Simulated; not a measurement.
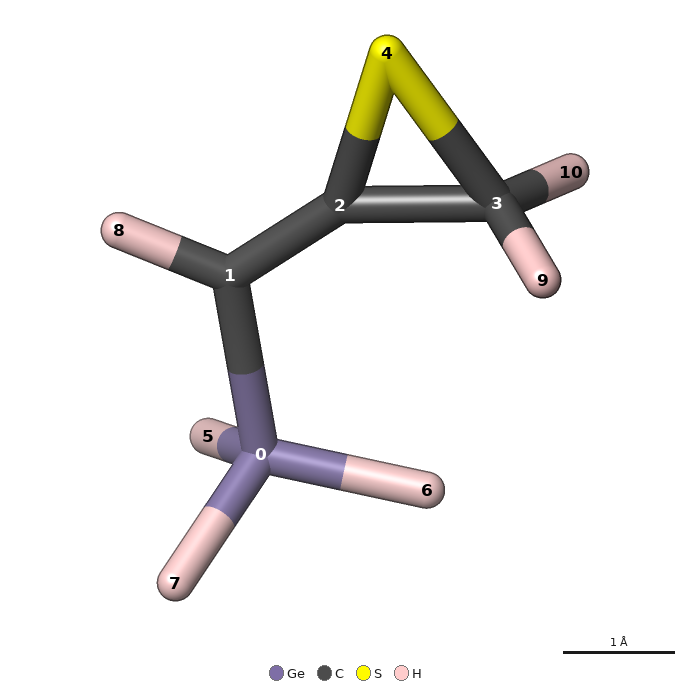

The picture shows the input geometry. Atoms are numbered from 0, in the order of the input.

Input:

```yaml
crystal:
  periodic: [false, false, false]
  atoms:
    - {symbol: Ge, position_ang: [-1.756375, 0.347068, 0.215226]}
    - {symbol: C, position_ang: [-0.081194, -0.137090, 1.050807]}
    - {symbol: C, position_ang: [1.024378, -0.275223, 0.341902]}
    - {symbol: C, position_ang: [1.617379, -0.213583, -0.981331]}
    - {symbol: S, position_ang: [2.711084, -0.654282, 0.422703]}
    - {symbol: H, position_ang: [-2.303521, 1.652166, 0.820646]}
    - {symbol: H, position_ang: [-1.516908, 0.540380, -1.290885]}
    - {symbol: H, position_ang: [-2.807583, -0.756870, 0.429487]}
    - {symbol: H, position_ang: [-0.041697, -0.301125, 2.123037]}
    - {symbol: H, position_ang: [1.416536, -1.017123, -1.683627]}
    - {symbol: H, position_ang: [1.803301, 0.758783, -1.427566]}
basis:
  gaussian: {orbitals: "6-31G*"}
hamiltonian: {xc: {name: revPBE}, dispersion: d4}
md: {timestep: 0.5 fs, n_steps: 20, ensemble: nve, temperature: 300, initial_velocities: maxwell_boltzmann, seed: 187}
```

It was started with:

```sh
dft run in.yaml --threads 4 --pin off --events-out ev --progress --plain --max-ram 10444MiB
```

Result (its end):

```
mean field -70545.14985937 eV, -2592.4864401118 hartree, gradient 2.8e-5 eV, S^2 0.000000; 1 other end points of the search recorded, 0 dependent functions left out
the calculation of the forces begins
reference -70545.14991016 eV, -2592.4864419782 hartree; 36, 36 occupied and 75, 75 virtual orbitals, 1330 factors
md step    20: t =    10.00 fs  T =    76.6 K  F+E_penalty+E_count = -70545.95393039 eV  E_kin = 0.089066 eV  conserved = -70545.86486473 eV  (33 SCF iters, 3 dispersion substeps)
Total energy: -70545.95398118 eV, -2592.5159910433 hartree
Atom 0 at    -1.759037     0.345050     0.206304 Å, force    -0.139482     0.654320     1.068899 eV/Å
Atom 1 at    -0.113015    -0.129115     1.108793 Å, force     0.891758    -0.248264    -1.263318 eV/Å
Atom 2 at     1.005913    -0.291204     0.353616 Å, force    -0.182528     0.628610     0.183832 eV/Å
Atom 3 at     1.658167    -0.220039    -1.011602 Å, force    -1.487062     0.086225     1.194431 eV/Å
Atom 4 at     2.721518    -0.649312     0.415438 Å, force     0.515270    -0.230142     0.237310 eV/Å
Atom 5 at    -2.256330     1.649760     0.971843 Å, force    -0.029757    -0.293292    -0.349374 eV/Å
Atom 6 at    -1.372220     0.767856    -1.238624 Å, force    -0.355516    -0.353289    -0.089363 eV/Å
Atom 7 at    -2.797342    -0.770710     0.620444 Å, force     0.058700     0.192068    -0.632936 eV/Å
Atom 8 at    -0.157046    -0.315578     2.181306 Å, force     0.320211    -0.074321     0.168281 eV/Å
Atom 9 at     1.318255    -1.032817    -1.635606 Å, force     0.263911    -0.528464    -0.649577 eV/Å
Atom 10 at     1.787932     0.737341    -1.524176 Å, force     0.144495     0.166549     0.131814 eV/Å
Dipole moment:    -0.110555    -0.008801    -0.222750 e Å
```

The calculation finished and met its thresholds.

Time and hardware: the run behind this (11 atoms in its input) took 19 s (wall time) on 4 threads of Intel Xeon Platinum 8488C. The host was shared, and the program was a development build.
